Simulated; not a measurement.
**H2NOSi (charge -1): molecular dynamics**

Aim: follow the molecule's vibrations and see whether its bonds hold. The start is relaxed first. Runs: 166 steps of 0.5 fs under a Nosé-Hoover thermostat at 300 K; 166 steps of 0.25 fs at constant energy (fourth-order Milne integrator), with velocities drawn for 400 K; 166 steps of 0.5 fs at constant energy, with velocities drawn for 1000 K. SMILES of the start: N=[SiH][O-].

Method: RKS B3LYP-D4/6-31G*.

**1. Starting point**

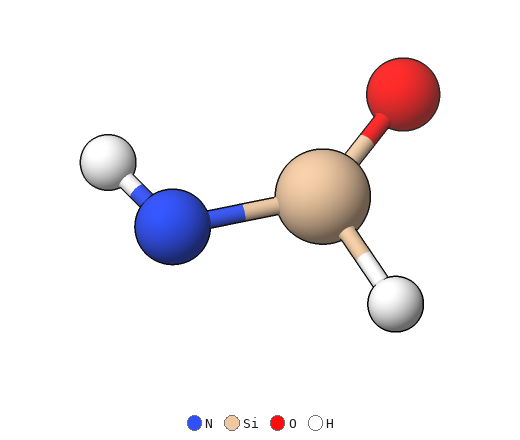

The starting structure, seen from a chosen angle (nitrogen blue, silicon light orange, oxygen red, hydrogen white).

As a file:

```xyz
5

N    -0.6887   -0.9944   -0.0276
Si    0.3412    0.2816    0.0627
O     0.3582    1.7813   -0.2796
H    -1.6127   -0.8081   -0.4173
H     1.6020   -0.2604    0.6618
```

**2. Preparing the start**

Input file input.yaml:

```yaml
crystal:
  periodic: [false, false, false]
  atoms:
    - { symbol: "N", position_ang: [-0.68868, -0.99441, -0.02762] }
    - { symbol: Si, position_ang: [0.34117, 0.28162, 0.06266] }
    - { symbol: O, position_ang: [0.35821, 1.78128, -0.27957] }
    - { symbol: H, position_ang: [-1.61275, -0.80812, -0.41725] }
    - { symbol: H, position_ang: [1.60205, -0.26037, 0.66177] }
total_charge: -1
basis:
  gaussian: { orbitals: "6-31G*" }
hamiltonian:
  xc: b3lyp
  dispersion: d4
relax:
  f_tol: 0.02
  max_steps: 40
scf:
  lower_state_search: "off"
output:
  orbitals: {}
```

Command:

```sh
dft run input.yaml --threads 1 --pin off --max-ram 2048MiB --backend cpu --events-out ev --progress --plain --runs-dir out
```

Output (excerpt; [...] marks lines left out):

```text
Warning: RAYON_NUM_THREADS=1 ignored (pool sized by the plan → 1); use --threads N
[...]
Functional definition: B3LYP
[...]
537 factors; integrals over basis functions are off by at most 4.1e-4 eV
[...]
mean field -11448.11610765 eV, -420.7105071444 hartree, gradient 3.4e-6 eV, S^2 0.000000; 0 other end points of the search recorded, 0 dependent functions left out
[...]
reference -11448.11630299 eV, -420.7105143228 hartree; 16, 16 occupied and 37, 37 virtual orbitals, 537 factors
relax step   1: F+E_penalty+E_count = -11448.28066557 eV  Δ(F+E_penalty+E_count) = +0.000e0 eV  max|allowed force component| = 1.167e0 eV/Å  Δτ_max = 0.0000 Å  (13 SCF iters, accepted)
[...]
relax step   5: F+E_penalty+E_count = -11448.30127067 eV  Δ(F+E_penalty+E_count) = -7.564e-4 eV  max|allowed force component| = 5.002e-2 eV/Å  Δτ_max = 0.0097 Å  (20 SCF iters, accepted)
[...]
relax step   6: F+E_penalty+E_count = -11448.30146049 eV  Δ(F+E_penalty+E_count) = -1.898e-4 eV  max|allowed force component| = 1.488e-2 eV/Å  Δτ_max = 0.0081 Å  (14 SCF iters, accepted)
Total energy: -11448.30165597 eV, -420.7173259194 hartree
Atom 0 at    -0.693541    -1.014064    -0.024678 Å, force     0.012299     0.005622     0.003546 eV/Å
Atom 1 at     0.340499     0.258433     0.067727 Å, force    -0.014877    -0.007246    -0.004026 eV/Å
Atom 2 at     0.327389     1.778034    -0.290355 Å, force     0.003168    -0.000619     0.001415 eV/Å
Atom 3 at    -1.603294    -0.763345    -0.424261 Å, force    -0.000716     0.002244    -0.000942 eV/Å
Atom 4 at     1.628947    -0.259059     0.671558 Å, force     0.000127    -0.000001     0.000008 eV/Å
Dipole moment:    -0.028599    -0.037848    -0.001888 e Å
Checks for a lower state left out: stability, starts, cluster_reference, orbital_swaps, neighbouring_geometries, increment
```

Wall time 6.1 s (1 thread of Arm Neoverse V2, shared host); peak memory 0.11 GiB.

Step by step:

```tsv
step	energy from step 1 (eV)	largest force component (eV/Å)
1	0.0000	1.1668
2	-0.0140	0.5904
3	-0.0198	0.0804
4	-0.0198	0.0571
5	-0.0206	0.0500
6	-0.0208	0.0149
```

Step 1 is the start.

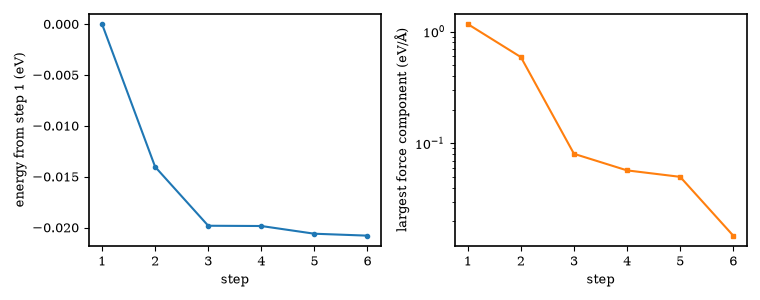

How energy and force went from step to step.

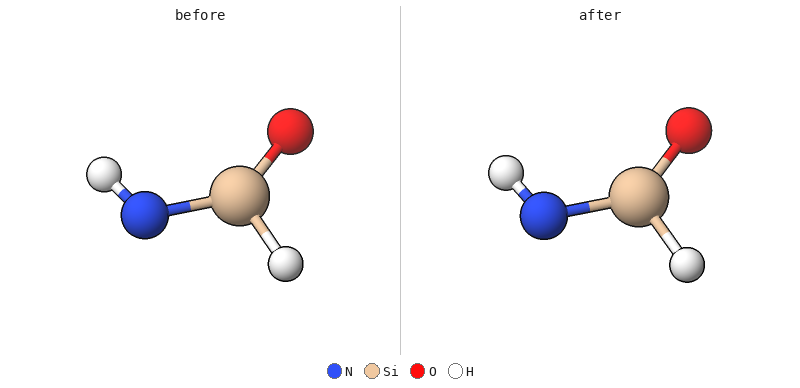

The structure before (left) and after (right), drawn at the same scale.

After: Bond lengths: N1–Si2 1.642 Å, Si2–O3 1.561 Å, N1–H4 1.025 Å, Si2–H5 1.514 Å. Angles: N1–Si2–O3 137.4°, N1–Si2–H5 107.1°, O3–Si2–H5 115.5°, Si2–N1–H4 113.0°.

**3. Run 1**

166 steps of 0.5 fs under a Nosé-Hoover thermostat at 300 K, from the relaxed start.

Input file input.yaml:

```yaml
crystal:
  periodic: [false, false, false]
  atoms:
    - { symbol: "N", position_ang: [-0.693541, -1.014064, -0.024678] }
    - { symbol: Si, position_ang: [0.340499, 0.258433, 0.067727] }
    - { symbol: O, position_ang: [0.327389, 1.778034, -0.290355] }
    - { symbol: H, position_ang: [-1.603294, -0.763345, -0.424261] }
    - { symbol: H, position_ang: [1.628947, -0.259059, 0.671558] }
total_charge: -1
basis:
  gaussian: { orbitals: "6-31G*" }
hamiltonian:
  xc: b3lyp
  dispersion: d4
md:
  timestep: 0.5
  n_steps: 166
  ensemble: nvt_nose_hoover
  temperature: 300.0
  initial_velocities: maxwell_boltzmann
  seed: 965147
  nose_hoover: { tau: 20.0, chain_length: 3 }
scf:
  lower_state_search: "off"
```

Command:

```sh
dft run input.yaml --threads 1 --pin off --max-ram 2048MiB --backend cpu --events-out ev --progress --plain --runs-dir out
```

Output (excerpt; [...] marks lines left out):

```text
Warning: RAYON_NUM_THREADS=1 ignored (pool sized by the plan → 1); use --threads N
[...]
[... 1 set-up line as earlier in the session ...]
[...]
537 factors; integrals over basis functions are off by at most 4.0e-4 eV
[...]
mean field -11448.13713694 eV, -420.7112799565 hartree, gradient 3.5e-6 eV, S^2 0.000000; 0 other end points of the search recorded, 0 dependent functions left out
[...]
reference -11448.13733230 eV, -420.7112871357 hartree; 16, 16 occupied and 37, 37 virtual orbitals, 537 factors
md step     0: t =     0.00 fs  T =   300.0 K  F+E_penalty+E_count = -11448.30146069 eV  E_kin = 0.116334 eV  conserved = -11448.18512669 eV  (13 SCF iters)
[...]
md step    20: t =    10.00 fs  T =   118.2 K  F+E_penalty+E_count = -11448.22647968 eV  E_kin = 0.045853 eV  conserved = -11448.18494449 eV  (14 SCF iters, 3 dispersion substeps)
[...]
md step    40: t =    20.00 fs  T =   176.8 K  F+E_penalty+E_count = -11448.21648379 eV  E_kin = 0.068561 eV  conserved = -11448.18466579 eV  (14 SCF iters, 3 dispersion substeps)
[...]
md step    60: t =    30.00 fs  T =   163.2 K  F+E_penalty+E_count = -11448.16800377 eV  E_kin = 0.063267 eV  conserved = -11448.18449887 eV  (21 SCF iters, 3 dispersion substeps)
[...]
md step    78: t =    39.00 fs  T =   408.3 K  F+E_penalty+E_count = -11448.21600243 eV  E_kin = 0.158316 eV  conserved = -11448.18459904 eV  (20 SCF iters, 3 dispersion substeps)
md step    79: t =    39.50 fs  T =   438.0 K  F+E_penalty+E_count = -11448.22554586 eV  E_kin = 0.169860 eV  conserved = -11448.18464415 eV  (20 SCF iters, 3 dispersion substeps)
```

**4. More of the same log: dynamics from the start**

The log, continued (excerpt; [...] marks lines left out):

```text
md step    80: t =    40.00 fs  T =   461.5 K  F+E_penalty+E_count = -11448.23271039 eV  E_kin = 0.178973 eV  conserved = -11448.18465712 eV  (20 SCF iters, 3 dispersion substeps)
[...]
md step   101: t =    50.50 fs  T =   341.8 K  F+E_penalty+E_count = -11448.17096272 eV  E_kin = 0.132545 eV  conserved = -11448.18442427 eV  (20 SCF iters, 3 dispersion substeps)
[...]
md step   122: t =    61.00 fs  T =   210.8 K  F+E_penalty+E_count = -11448.11718279 eV  E_kin = 0.081748 eV  conserved = -11448.18406560 eV  (21 SCF iters, 3 dispersion substeps)
[...]
md step   143: t =    71.50 fs  T =   374.8 K  F+E_penalty+E_count = -11448.18367128 eV  E_kin = 0.145321 eV  conserved = -11448.18433767 eV  (20 SCF iters, 3 dispersion substeps)
[...]
md step   166: t =    83.00 fs  T =   367.1 K  F+E_penalty+E_count = -11448.19747964 eV  E_kin = 0.142366 eV  conserved = -11448.18469536 eV  (20 SCF iters, 3 dispersion substeps)
Total energy: -11448.19767514 eV, -420.7135046942 hartree
Atom 0 at    -0.681249    -0.988198    -0.045179 Å, force    -0.997699    -0.981348     0.118692 eV/Å
Atom 1 at     0.331927     0.256575     0.080439 Å, force     1.261032     0.227195     0.039993 eV/Å
Atom 2 at     0.327320     1.748076    -0.295301 Å, force    -0.246714     1.271377    -0.216219 eV/Å
Atom 3 at    -1.641509    -0.728625    -0.326970 Å, force     0.491198    -0.095387     0.058934 eV/Å
Atom 4 at     1.736274    -0.125942     0.583454 Å, force    -0.507816    -0.421837    -0.001400 eV/Å
Dipole moment:    -0.077689    -0.057428     0.052012 e Å
Checks for a lower state left out: stability, starts, cluster_reference, orbital_swaps, neighbouring_geometries, increment
```

Run time: 2.2 min. Hardware: 1 thread of Arm Neoverse V2, shared host; peak memory 0.21 GiB.

**5. What the atoms did**

One step in 9; energies are changes from step 0:

```tsv
time (fs)	T (K)	potential energy change (meV/atom)	conserved energy change (meV/atom)
0.0	300	0.0	0.00
4.5	117	14.4	0.07
9.0	124	14.3	0.03
13.5	148	13.6	0.07
18.0	246	9.9	0.06
22.5	170	19.3	0.11
27.0	172	23.9	0.11
31.5	270	19.9	0.08
36.0	282	24.5	0.18
40.5	478	12.9	0.09
45.0	151	39.9	0.23
49.5	343	25.7	0.09
54.0	364	25.1	0.16
58.5	460	17.8	0.05
63.0	187	38.6	0.17
67.5	373	24.0	0.11
72.0	400	21.5	0.13
76.5	295	28.2	0.13
81.0	313	25.7	0.10
83.0	367	20.8	0.09
```

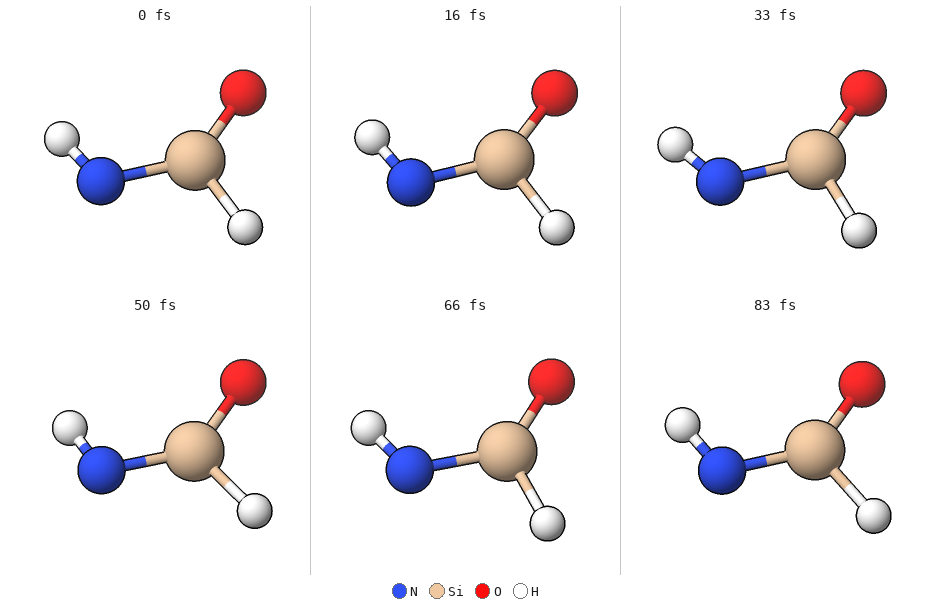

Six frames of the run, seen from a chosen angle. Sticks join atoms within a bonding distance in each frame.

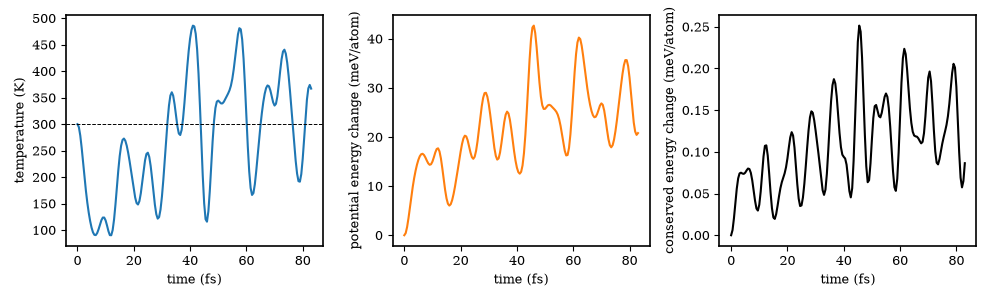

Traces against time; each panel has its own scale. The dashed line is the set temperature.

**6. Snapshots as a file**

Positions (Å) and forces (eV/Å):

```xyz
5
time_fs=10.5 T=109 dE=0.0794
N    -0.685   -1.028   -0.029    0.227    0.159    0.157
Si    0.323    0.268    0.069    0.013   -0.761   -0.024
O     0.348    1.763   -0.286   -0.423    1.301   -0.368
H    -1.590   -0.721   -0.385   -0.320   -0.077   -0.122
H     1.644   -0.119    0.595    0.503   -0.623    0.357
5
time_fs=21.0 T=151 dE=0.0986
N    -0.681   -1.032   -0.030    0.238   -0.128    0.237
Si    0.321    0.256    0.074    1.239    0.965   -0.095
O     0.348    1.808   -0.299   -0.096   -1.566    0.457
H    -1.611   -0.813   -0.359   -0.557    0.128   -0.248
H     1.676   -0.367    0.649   -0.824    0.601   -0.351
5
time_fs=31.0 T=232 dE=0.1114
N    -0.697   -1.032   -0.027    1.225    0.593    0.363
Si    0.341    0.273    0.069   -1.692   -1.207   -0.422
O     0.338    1.787   -0.291    0.186    0.159    0.063
H    -1.631   -0.919   -0.380   -0.660    0.340   -0.330
H     1.515   -0.388    0.646    0.941    0.115    0.325
5
time_fs=41.5 T=485 dE=0.0645
N    -0.691   -0.998   -0.016    0.504   -0.836    0.320
Si    0.333    0.255    0.056    0.715    0.210    0.454
O     0.334    1.763   -0.277   -0.220    0.854   -0.384
H    -1.569   -0.800   -0.459   -0.772    0.192   -0.350
H     1.659   -0.120    0.705   -0.227   -0.420   -0.039
5
time_fs=52.0 T=342 dE=0.1321
N    -0.702   -1.005   -0.009    0.211   -0.411   -0.006
Si    0.343    0.243    0.054    1.613    1.248    0.816
O     0.318    1.782   -0.282   -0.110   -0.688   -0.076
H    -1.498   -0.625   -0.512   -0.698   -0.105   -0.214
H     1.719   -0.157    0.776   -1.016   -0.044   -0.520
5
time_fs=62.0 T=166 dE=0.2012
N    -0.729   -1.025   -0.021    1.452    1.295    0.088
Si    0.379    0.268    0.069   -2.963   -1.658   -0.544
O     0.297    1.776   -0.294    0.470    0.374    0.007
H    -1.581   -0.707   -0.479   -0.458    0.073   -0.156
H     1.495   -0.385    0.694    1.498   -0.083    0.605
5
time_fs=72.5 T=423 dE=0.0979
N    -0.698   -0.972   -0.041   -0.017   -1.131    0.324
Si    0.356    0.244    0.081    0.500    1.190   -0.205
O     0.302    1.776   -0.304    0.381   -0.772    0.376
H    -1.646   -0.834   -0.371   -0.109    0.308   -0.142
H     1.694   -0.335    0.683   -0.755    0.405   -0.353
5
time_fs=83.0 T=367 dE=0.1040
N    -0.681   -0.988   -0.045   -0.998   -0.981    0.119
Si    0.332    0.257    0.080    1.261    0.227    0.040
O     0.327    1.748   -0.295   -0.247    1.271   -0.216
H    -1.641   -0.729   -0.327    0.491   -0.095    0.059
H     1.736   -0.126    0.584   -0.508   -0.422   -0.001
```

On run 1: Against a set 300 K the second half averages 324 K with a spread of 93 K. The conserved energy strays from its start by at most 0.25 meV/atom, 1.2 % of the mean kinetic energy, so a step of 0.5 fs is short enough over this time. No bond forms or breaks.

**7. Run 2**

166 steps of 0.25 fs at constant energy (fourth-order milne integrator), with velocities drawn for 400 K, starting from the last frame of an earlier run, with new velocities.

Input file input.yaml:

```yaml
crystal:
  periodic: [false, false, false]
  atoms:
    - { symbol: "N", position_ang: [-0.681249, -0.988198, -0.045179] }
    - { symbol: Si, position_ang: [0.331927, 0.256575, 0.080439] }
    - { symbol: O, position_ang: [0.32732, 1.748076, -0.295301] }
    - { symbol: H, position_ang: [-1.641509, -0.728625, -0.32697] }
    - { symbol: H, position_ang: [1.736274, -0.125942, 0.583454] }
total_charge: -1
basis:
  gaussian: { orbitals: "6-31G*" }
hamiltonian:
  xc: b3lyp
  dispersion: d4
md:
  timestep: 0.25
  n_steps: 166
  ensemble: nve_milne
  temperature: 400.0
  initial_velocities: maxwell_boltzmann
  seed: 45474
scf:
  lower_state_search: "off"
```

Command:

```sh
dft run input.yaml --threads 1 --pin off --max-ram 2048MiB --backend cpu --events-out ev --progress --plain --runs-dir out
```

Output (excerpt; [...] marks lines left out):

```text
Warning: RAYON_NUM_THREADS=1 ignored (pool sized by the plan → 1); use --threads N
[...]
[... 1 set-up line as earlier in the session ...]
[...]
538 factors; integrals over basis functions are off by at most 4.3e-4 eV
[...]
mean field -11448.03186139 eV, -420.7074111515 hartree, gradient 5.7e-6 eV, S^2 0.000000; 0 other end points of the search recorded, 0 dependent functions left out
[...]
reference -11448.03205710 eV, -420.7074183434 hartree; 16, 16 occupied and 37, 37 virtual orbitals, 538 factors
md step     0: t =     0.00 fs  T =   400.0 K  F+E_penalty+E_count = -11448.19747624 eV  E_kin = 0.155112 eV  conserved = -11448.04236424 eV  (13 SCF iters)
[...]
md step    21: t =     5.25 fs  T =   259.6 K  F+E_penalty+E_count = -11448.14304125 eV  E_kin = 0.100677 eV  conserved = -11448.04236413 eV  (14 SCF iters)
[...]
md step    42: t =    10.50 fs  T =   296.3 K  F+E_penalty+E_count = -11448.15724846 eV  E_kin = 0.114885 eV  conserved = -11448.04236390 eV  (14 SCF iters)
[...]
md step    63: t =    15.75 fs  T =   349.5 K  F+E_penalty+E_count = -11448.17789831 eV  E_kin = 0.135535 eV  conserved = -11448.04236331 eV  (15 SCF iters)
[...]
md step    82: t =    20.50 fs  T =   335.7 K  F+E_penalty+E_count = -11448.17255147 eV  E_kin = 0.130188 eV  conserved = -11448.04236372 eV  (14 SCF iters)
md step    83: t =    20.75 fs  T =   340.7 K  F+E_penalty+E_count = -11448.17447971 eV  E_kin = 0.132116 eV  conserved = -11448.04236369 eV  (14 SCF iters)
```

**8. More of the same log: dynamics from the last frame of an earlier run**

The log, continued (excerpt; [...] marks lines left out):

```text
md step    84: t =    21.00 fs  T =   345.6 K  F+E_penalty+E_count = -11448.17636417 eV  E_kin = 0.134001 eV  conserved = -11448.04236363 eV  (14 SCF iters)
[...]
md step   104: t =    26.00 fs  T =   371.5 K  F+E_penalty+E_count = -11448.18641282 eV  E_kin = 0.144049 eV  conserved = -11448.04236384 eV  (14 SCF iters)
[...]
md step   124: t =    31.00 fs  T =   333.3 K  F+E_penalty+E_count = -11448.17161950 eV  E_kin = 0.129256 eV  conserved = -11448.04236352 eV  (15 SCF iters)
[...]
md step   144: t =    36.00 fs  T =   271.0 K  F+E_penalty+E_count = -11448.14745707 eV  E_kin = 0.105093 eV  conserved = -11448.04236383 eV  (14 SCF iters)
[...]
md step   164: t =    41.00 fs  T =   350.7 K  F+E_penalty+E_count = -11448.17834103 eV  E_kin = 0.135977 eV  conserved = -11448.04236379 eV  (14 SCF iters)
[...]
md step   165: t =    41.25 fs  T =   356.2 K  F+E_penalty+E_count = -11448.18047423 eV  E_kin = 0.138110 eV  conserved = -11448.04236395 eV  (13 SCF iters)
[...]
md step   166: t =    41.50 fs  T =   361.5 K  F+E_penalty+E_count = -11448.18255120 eV  E_kin = 0.140187 eV  conserved = -11448.04236376 eV  (14 SCF iters)
Total energy: -11448.18274821 eV, -420.7129561396 hartree
Atom 0 at    -0.673470    -0.984769     0.001303 Å, force    -1.110830    -1.446139    -0.412110 eV/Å
Atom 1 at     0.325319     0.257666     0.046735 Å, force     1.303401    -0.070919     0.753475 eV/Å
Atom 2 at     0.331750     1.750392    -0.268394 Å, force    -0.156404     1.844335    -0.622765 eV/Å
Atom 3 at    -1.499927    -0.773025    -0.559131 Å, force    -0.330013    -0.101425     0.090355 eV/Å
Atom 4 at     1.600398    -0.196352     0.681715 Å, force     0.293846    -0.225852     0.191045 eV/Å
Dipole moment:    -0.040017    -0.049076    -0.087230 e Å
Checks for a lower state left out: stability, starts, cluster_reference, orbital_swaps, neighbouring_geometries, increment
```

Run time: 2.1 min. Hardware: 1 thread of Arm Neoverse V2, shared host; peak memory 0.21 GiB.

**9. The trajectory**

One step in 7; energies are changes from step 0:

```tsv
time (fs)	T (K)	potential energy change (meV/atom)	total energy change (meV/atom)
0.0	400	0.0	0.00
1.8	331	5.3	0.00
3.5	268	10.2	0.00
5.2	260	10.9	0.00
7.0	278	9.5	0.00
8.8	282	9.2	0.00
10.5	296	8.0	0.00
12.2	321	6.1	0.00
14.0	345	4.3	0.00
15.8	350	3.9	0.00
17.5	321	6.1	0.00
19.2	315	6.6	0.00
21.0	346	4.2	0.00
22.8	370	2.3	0.00
24.5	380	1.6	0.00
26.2	369	2.4	0.00
28.0	351	3.8	0.00
29.8	346	4.2	0.00
31.5	323	5.9	0.00
33.2	284	9.0	0.00
35.0	270	10.1	0.00
36.8	273	9.8	0.00
38.5	292	8.4	0.00
40.2	333	5.2	0.00
41.5	362	3.0	0.00
```

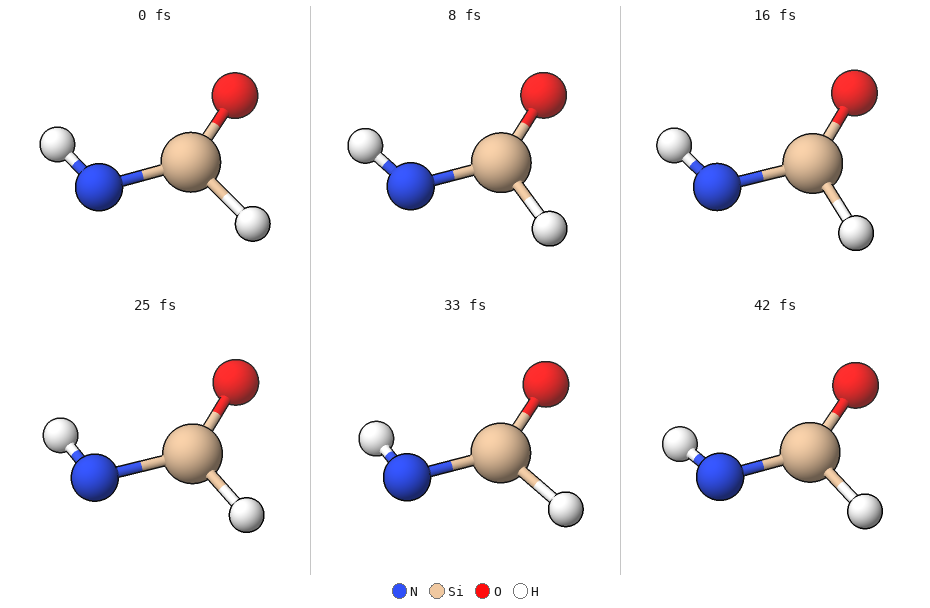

The system at six times, viewed from a chosen angle. Sticks join atoms within a bonding distance in each frame.

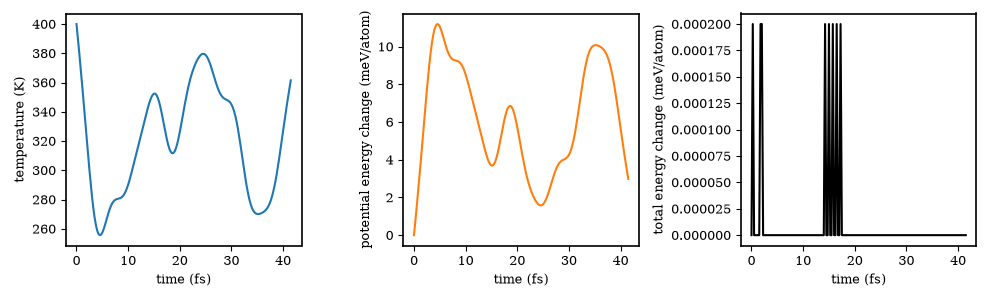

Time series of the run, each on its own scale.

(Continued in part 2 of 2.)
